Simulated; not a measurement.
Run report: BH3O, molecular dynamics (part 2 of 2)

BH3O; RKS PBE/def2-TZVP. It belongs to a series of runs on one base structure; here: dynamics from the start.

Geometry of the input (Å):
```
B  -0.0168  -0.0228  0.0026
O  0.0041  -0.1152  1.3586
H  -0.8849  -0.1775  1.7481
H  1.0518  0.0574  -0.5428
H  -1.0637  -0.0233  -0.5994
```

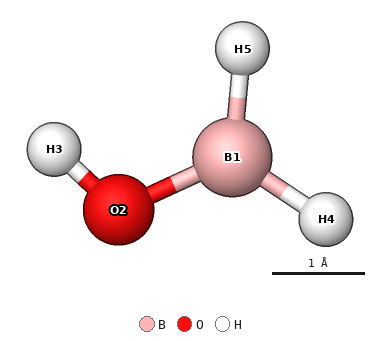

*The geometry at step 147 of the log (ball-and-stick view, seen on its broad side; atoms are numbered from 1 in the order of the input).*

Output, continued:
```
md step   126: t =    63.00 fs  T =   204.7 K  F+E_penalty+E_count = -2770.48827389 eV  E_kin = 0.132326 eV  (29 SCF iters)
md step   127: t =    63.50 fs  T =   174.9 K  F+E_penalty+E_count = -2770.48858575 eV  E_kin = 0.113054 eV  (44 SCF iters)
md step   128: t =    64.00 fs  T =   177.8 K  F+E_penalty+E_count = -2770.48978881 eV  E_kin = 0.114941 eV  (29 SCF iters)
md step   129: t =    64.50 fs  T =   202.7 K  F+E_penalty+E_count = -2770.49218078 eV  E_kin = 0.131003 eV  (29 SCF iters)
md step   130: t =    65.00 fs  T =   186.7 K  F+E_penalty+E_count = -2770.49469686 eV  E_kin = 0.120692 eV  (29 SCF iters)
md step   131: t =    65.50 fs  T =   223.9 K  F+E_penalty+E_count = -2770.49535843 eV  E_kin = 0.144703 eV  (29 SCF iters)
md step   132: t =    66.00 fs  T =   225.6 K  F+E_penalty+E_count = -2770.49693626 eV  E_kin = 0.145789 eV  (28 SCF iters)
md step   133: t =    66.50 fs  T =   238.4 K  F+E_penalty+E_count = -2770.50186003 eV  E_kin = 0.154046 eV  (28 SCF iters)
md step   134: t =    67.00 fs  T =   265.1 K  F+E_penalty+E_count = -2770.50759202 eV  E_kin = 0.171351 eV  (28 SCF iters)
md step   135: t =    67.50 fs  T =   243.1 K  F+E_penalty+E_count = -2770.51326335 eV  E_kin = 0.157136 eV  (28 SCF iters)
md step   136: t =    68.00 fs  T =   204.1 K  F+E_penalty+E_count = -2770.51975223 eV  E_kin = 0.131925 eV  (29 SCF iters)
md step   137: t =    68.50 fs  T =   186.0 K  F+E_penalty+E_count = -2770.52621893 eV  E_kin = 0.120243 eV  (28 SCF iters)
md step   138: t =    69.00 fs  T =   165.1 K  F+E_penalty+E_count = -2770.53004513 eV  E_kin = 0.106728 eV  (28 SCF iters)
md step   139: t =    69.50 fs  T =   141.9 K  F+E_penalty+E_count = -2770.53184014 eV  E_kin = 0.091722 eV  (28 SCF iters)
md step   140: t =    70.00 fs  T =   118.1 K  F+E_penalty+E_count = -2770.53254044 eV  E_kin = 0.076335 eV  (28 SCF iters)
md step   141: t =    70.50 fs  T =    98.0 K  F+E_penalty+E_count = -2770.53139294 eV  E_kin = 0.063321 eV  (29 SCF iters)
md step   142: t =    71.00 fs  T =   133.0 K  F+E_penalty+E_count = -2770.52980337 eV  E_kin = 0.085939 eV  (29 SCF iters)
md step   143: t =    71.50 fs  T =   159.6 K  F+E_penalty+E_count = -2770.52872022 eV  E_kin = 0.103126 eV  (29 SCF iters)
md step   144: t =    72.00 fs  T =   164.5 K  F+E_penalty+E_count = -2770.52757848 eV  E_kin = 0.106289 eV  (28 SCF iters)
md step   145: t =    72.50 fs  T =   180.8 K  F+E_penalty+E_count = -2770.52763535 eV  E_kin = 0.116823 eV  (27 SCF iters)
md step   146: t =    73.00 fs  T =   218.5 K  F+E_penalty+E_count = -2770.52940687 eV  E_kin = 0.141204 eV  (28 SCF iters)
md step   147: t =    73.50 fs  T =   190.7 K  F+E_penalty+E_count = -2770.53213522 eV  E_kin = 0.123232 eV  (28 SCF iters)
md step   148: t =    74.00 fs  T =   217.9 K  F+E_penalty+E_count = -2770.53434994 eV  E_kin = 0.140861 eV  (28 SCF iters)
md step   149: t =    74.50 fs  T =   194.9 K  F+E_penalty+E_count = -2770.53470519 eV  E_kin = 0.125983 eV  (28 SCF iters)
these checks for a lower state are left out or cut short: starts, cluster_reference, orbital_swaps, neighbouring_geometries, increment
452 factors; their error is unknown
mean field -2770.53395190 eV, -101.8152447971 hartree, gradient 2.2e-5 eV, S^2 0.000000; 0 other end points of the search recorded, 0 dependent functions left out
the calculation of the forces begins
reference -2770.53398562 eV, -101.8152460361 hartree; 8, 8 occupied and 72, 72 virtual orbitals, 452 factors
452 factors; their error is unknown
mean field evaluation 1184: about -2770.5418 eV, gradient 1.2e-1 eV
mean field -2770.53395190 eV, -101.8152447971 hartree, gradient 2.2e-5 eV, S^2 0.000000; 1 other end points of the search recorded, 0 dependent functions left out
the calculation of the forces begins
reference -2770.53398562 eV, -101.8152460361 hartree; 8, 8 occupied and 72, 72 virtual orbitals, 452 factors
md step   150: t =    75.00 fs  T =   212.5 K  F+E_penalty+E_count = -2770.53395190 eV  E_kin = 0.137351 eV  (43 SCF iters)
```

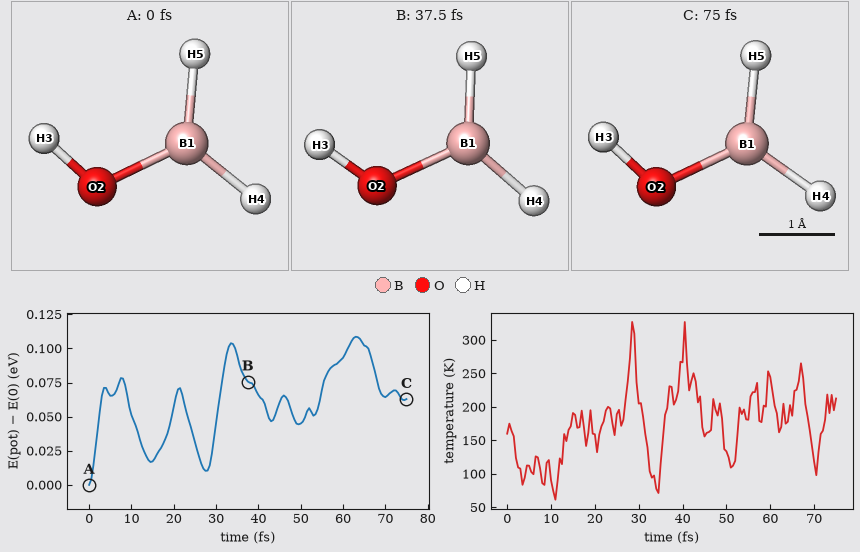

*Frames of the molecular dynamics (ball-and-stick, seen at a tilt) above the curves, on which the letters mark them.*

The trajectory kept here has 151 frames over 75 fs. The temperature starts at 160 K, ranges from 61 to 327 K and averages 195 K over the second half. The potential energy ends 0.063 eV above its first value. After an unweighted best fit of the last frame on the first, the root-mean-square displacement is 0.04 Å.

```
Total energy: -2770.53398562 eV, -101.8152460361 hartree
Atom 0 at     0.166684    -0.285869    -0.010102 Å, force    -0.004112     1.051320     0.460430 eV/Å
Atom 1 at     0.160735    -0.045448     1.347363 Å, force    -0.154786    -0.440867    -0.494488 eV/Å
Atom 2 at    -0.706710    -0.255302     1.759844 Å, force     0.437410     0.109954    -0.250459 eV/Å
Atom 3 at     1.145083     0.019032    -0.661214 Å, force     0.010288    -0.290540     0.393500 eV/Å
Atom 4 at    -0.850374    -0.563680    -0.564666 Å, force    -0.288799    -0.429868    -0.108983 eV/Å
Dipole moment:    -0.290015    -0.102031     0.128522 e Å
```

Trajectory as extended XYZ (Å, eV, eV/Å), 18 of the 151 frames kept, from step=0 to step=150:
```
5
Properties=species:S:1:pos:R:3:forces:R:3 step=0 time_fs=0.0 energy=-2770.59681 temperature=160.0
B    -0.0168   -0.0228    0.0026    0.0041   0.0001   0.0042
O     0.0041   -0.1152    1.3586   -0.0010  -0.0001   0.0000
H    -0.8849   -0.1775    1.7481    0.0016   0.0001  -0.0007
H     1.0518    0.0574   -0.5428   -0.0033  -0.0002  -0.0001
H    -1.0637   -0.0233   -0.5994   -0.0013   0.0001  -0.0034
5
Properties=species:S:1:pos:R:3:forces:R:3 step=9 time_fs=4.5 energy=-2770.52923 temperature=112.5
B    -0.0119   -0.0176    0.0233   -0.7243  -0.3254  -1.3418
O     0.0050   -0.1161    1.3418   -0.6918  -0.0229   2.0166
H    -0.8903   -0.1840    1.7465    0.5067   0.0032  -0.1862
H     1.0644    0.0482   -0.4463    0.4813   0.1645  -0.5822
H    -1.0733   -0.0957   -0.5921    0.4280   0.1807   0.0936
5
Properties=species:S:1:pos:R:3:forces:R:3 step=18 time_fs=9.0 energy=-2770.53110 temperature=116.5
B    -0.0009   -0.0265    0.0038    0.7426  -0.1465  -0.1562
O     0.0024   -0.1082    1.3416    0.6924   0.0877   0.6385
H    -0.8591   -0.2233    1.7324   -0.9317  -0.1044   0.4222
H     1.1308    0.0787   -0.4099   -0.3115   0.0881  -0.4694
H    -1.0318   -0.1206   -0.5827   -0.1919   0.0751  -0.4351
5
Properties=species:S:1:pos:R:3:forces:R:3 step=26 time_fs=13.0 energy=-2770.57235 temperature=159.5
B     0.0145   -0.0443   -0.0075    0.3121   0.1955   0.2259
O     0.0011   -0.0968    1.3478   -0.5180  -0.2860   0.4387
H    -0.8906   -0.2652    1.7260    0.3976   0.1858  -0.1896
H     1.1302    0.0947   -0.4482   -0.2233  -0.0128  -0.2747
H    -1.0195   -0.0944   -0.6194    0.0316  -0.0826  -0.2003
5
Properties=species:S:1:pos:R:3:forces:R:3 step=35 time_fs=17.5 energy=-2770.56668 temperature=169.7
B     0.0360   -0.0668   -0.0147   -0.3671   0.3685  -0.3717
O    -0.0046   -0.0803    1.3409    0.1091  -0.3364  -0.0139
H    -0.8882   -0.2883    1.6848   -0.1212   0.1761   0.0677
H     1.0934    0.0649   -0.5481    0.3310   0.0035   0.0554
H    -0.9709   -0.0902   -0.6997    0.0482  -0.2117   0.2625
5
Properties=species:S:1:pos:R:3:forces:R:3 step=44 time_fs=22.0 energy=-2770.53054 temperature=178.2
B     0.0618   -0.0911   -0.0148    0.8337   0.4018  -1.3049
O    -0.0036   -0.0719    1.3270   -0.3739  -0.4172   0.5949
H    -0.9134   -0.2746    1.6382    0.4067   0.2875  -0.0296
H     1.1522    0.0259   -0.6021   -0.5275  -0.0672   0.7003
H    -0.9154   -0.1429   -0.7071   -0.3390  -0.2050   0.0393
5
Properties=species:S:1:pos:R:3:forces:R:3 step=53 time_fs=26.5 energy=-2770.58127 temperature=180.8
B     0.0875   -0.1051   -0.0288    0.4716  -0.0927  -0.6017
O    -0.0023   -0.0633    1.3136   -0.2374  -0.0639   0.5435
H    -0.9249   -0.1920    1.6089    0.2214   0.1049   0.0479
H     1.1849   -0.0271   -0.5376   -0.1309   0.0763   0.2093
H    -0.8906   -0.2492   -0.6959   -0.3247  -0.0246  -0.1991
5
Properties=species:S:1:pos:R:3:forces:R:3 step=62 time_fs=31.0 energy=-2770.52959 temperature=185.0
B     0.1198   -0.1151   -0.0476   -1.0661  -0.9406   0.7181
O    -0.0092   -0.0544    1.3130    0.6017   0.2754  -0.2165
H    -0.9125   -0.1579    1.6363   -0.3322   0.0014  -0.0160
H     1.2304   -0.1171   -0.4535    0.3287   0.3003  -0.3307
H    -0.9046   -0.3842   -0.6673    0.4678   0.3635  -0.1550
5
Properties=species:S:1:pos:R:3:forces:R:3 step=71 time_fs=35.5 energy=-2770.50844 temperature=151.1
B     0.1317   -0.1384   -0.0516   -0.4905  -0.9398   0.9708
O    -0.0078   -0.0479    1.3109    0.7597   0.3343  -0.2298
H    -0.8906   -0.1311    1.6995   -0.2243  -0.0278  -0.3111
H     1.2719   -0.1442   -0.4579   -0.2798   0.3042  -0.0787
H    -0.8736   -0.4403   -0.6591    0.2349   0.3290  -0.3512
5
Properties=species:S:1:pos:R:3:forces:R:3 step=79 time_fs=39.5 energy=-2770.52807 temperature=267.5
B     0.1275   -0.1772   -0.0436    0.1685  -0.1850   0.7567
O     0.0109   -0.0432    1.2945    0.3676   0.2172   0.6848
H    -0.8606   -0.1128    1.7192   -0.0827  -0.0419  -0.3814
H     1.2269   -0.1206   -0.4641    0.5180   0.1469  -0.2626
H    -0.8055   -0.4164   -0.6860   -0.9714  -0.1372  -0.7975
5
Properties=species:S:1:pos:R:3:forces:R:3 step=88 time_fs=44.0 energy=-2770.54548 temperature=215.7
B     0.1101   -0.2194   -0.0251   -0.0616   0.1149  -1.6016
O     0.0402   -0.0362    1.2883    0.0421   0.1100   1.1900
H    -0.8359   -0.1004    1.6928   -0.2848  -0.0711  -0.0007
H     1.1962   -0.0767   -0.5036    0.2613  -0.0999  -0.0586
H    -0.8350   -0.4300   -0.7740    0.0431  -0.0539   0.4709
5
Properties=species:S:1:pos:R:3:forces:R:3 step=97 time_fs=48.5 energy=-2770.54886 temperature=205.3
B     0.1044   -0.2504   -0.0523    1.1255   0.5552  -0.1115
O     0.0614   -0.0262    1.2950   -0.0317  -0.1917  -0.4858
H    -0.8201   -0.1262    1.6778   -0.3510  -0.0376   0.1472
H     1.2430   -0.0809   -0.5140   -0.7016  -0.2450   0.1173
H    -0.8425   -0.4965   -0.7670   -0.0412  -0.0808   0.3327
5
Properties=species:S:1:pos:R:3:forces:R:3 step=106 time_fs=53.0 energy=-2770.54613 temperature=199.0
B     0.1212   -0.2566   -0.0758    0.0762   0.2680   1.5726
O     0.0802   -0.0275    1.3028   -0.9141  -0.3983  -1.0314
H    -0.8293   -0.1641    1.6667    0.6397   0.1264  -0.2248
H     1.2208   -0.1127   -0.5054    0.1648  -0.0140  -0.3863
H    -0.8598   -0.5650   -0.7072    0.0334   0.0180   0.0699
5
Properties=species:S:1:pos:R:3:forces:R:3 step=115 time_fs=57.5 energy=-2770.51002 temperature=179.0
B     0.1434   -0.2302   -0.0641   -0.5485  -0.9208   0.7940
O     0.1011   -0.0381    1.3033   -0.5018   0.0295  -0.8079
H    -0.8167   -0.1786    1.6078    0.2101   0.0796   0.1761
H     1.2467   -0.1782   -0.5134    0.0426   0.2333  -0.3963
H    -0.8895   -0.6494   -0.6408    0.7976   0.5783   0.2340
5
Properties=species:S:1:pos:R:3:forces:R:3 step=124 time_fs=62.0 energy=-2770.49160 temperature=162.0
B     0.1519   -0.2373   -0.0325    0.7713  -1.0278  -0.7778
O     0.1179   -0.0511    1.2970    0.0054   0.4605   0.4963
H    -0.8028   -0.1901    1.5618   -0.1394   0.0038   0.5201
H     1.2408   -0.1953   -0.5998   -0.5449   0.2856   0.1974
H    -0.8524   -0.6822   -0.5255   -0.0924   0.2779  -0.4362
5
Properties=species:S:1:pos:R:3:forces:R:3 step=132 time_fs=66.0 energy=-2770.49694 temperature=225.6
B     0.1615   -0.2485   -0.0163    0.0981  -0.5271  -0.9394
O     0.1328   -0.0583    1.3016   -0.3424   0.3642   1.2028
H    -0.7896   -0.2053    1.6017    0.4773   0.0476   0.2085
H     1.1412   -0.1312   -0.6694    0.5717   0.2620   0.0659
H    -0.8166   -0.6485   -0.5259   -0.8046  -0.1466  -0.5377
5
Properties=species:S:1:pos:R:3:forces:R:3 step=141 time_fs=70.5 energy=-2770.53139 temperature=98.0
B     0.1707   -0.2674   -0.0060   -0.5213   0.0849  -1.2951
O     0.1444   -0.0484    1.3219    0.2490   0.1000   0.3524
H    -0.7421   -0.2132    1.6860    0.0713  -0.0418   0.0769
H     1.1258   -0.0380   -0.7235    0.1211  -0.0623   0.6480
H    -0.8446   -0.6194   -0.5844    0.0799  -0.0808   0.2179
5
Properties=species:S:1:pos:R:3:forces:R:3 step=150 time_fs=75.0 energy=-2770.53395 temperature=212.5
B     0.1667   -0.2859   -0.0101   -0.0041   1.0513   0.4604
O     0.1607   -0.0454    1.3474   -0.1548  -0.4409  -0.4945
H    -0.7067   -0.2553    1.7598    0.4374   0.1100  -0.2505
H     1.1451    0.0190   -0.6612    0.0103  -0.2905   0.3935
H    -0.8504   -0.5637   -0.5647   -0.2888  -0.4299  -0.1090
```

Results in brief:

| quantity | value |
| --- | --- |
| outcome | finished |
| mean temperature over the second half | 195 K |
| trajectory | 150 steps, 75 fs |
| ensemble | nvt_langevin |
| temperature in the input | 200.0 K |
| time step | 0.5 fs |
| potential energy (last step) | −2770.5340 eV |
| mean-field energy (last step) | −2770.5340 eV |
| largest force (length of the vector) (last step) | 1.148 eV/Å |
| hardware | 1 thread of Arm Neoverse V1, 24 GiB of memory available, shared host |
| wall time | 2.4 min |
| peak memory | 0.099 GiB |

Notes:

So short a trajectory is not equilibrated. The logged temperature at the start can lie below the typed one, since it is counted over all degrees of freedom.
